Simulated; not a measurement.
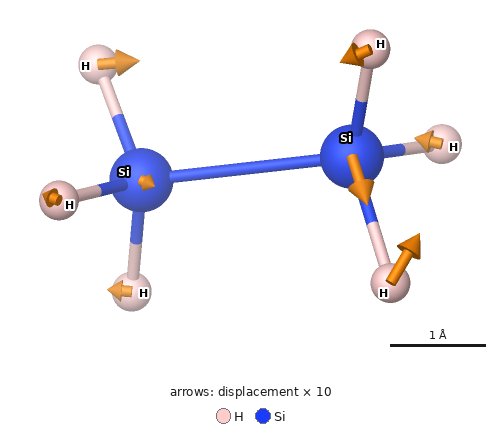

This is a relaxation of Si2H6. The starting structure is drawn; orange arrows show the displacements, 10 times their true length. The two geometries are superimposed by the best rigid fit.

Style: ball-and-stick. Shown at a tilt.

Theory: RKS PBE0-D4/def2-TZVP. (force threshold 0.005 eV/Å; at most 200 steps)

Question: Describe the change and its energy.

Answer: An H atom moves most after the best rigid fit: 0.063 Å. Largest moves by element: H 0.063 Å, Si 0.060 Å. Near-neighbour distances that change, for instance: H–Si 1.590 → 1.488 Å. Bond angles that change, for instance: H–Si–Si 107.3° → 110.2°, Si–Si–H 112.7° → 110.3°, H–Si–H 106.4° → 108.7°. Over 3 geometry steps the energy falls by 1.99 kcal/mol. The largest force component goes from 1.3 to 0.0005 eV/Å.

Cost: the PBE0-D4/def2-TZVP relaxation behind this (8 atoms in its input) took 3.6 s of wall time on 4 threads of Arm Neoverse V1. The host was shared, so the time is rough. The program was a development build.
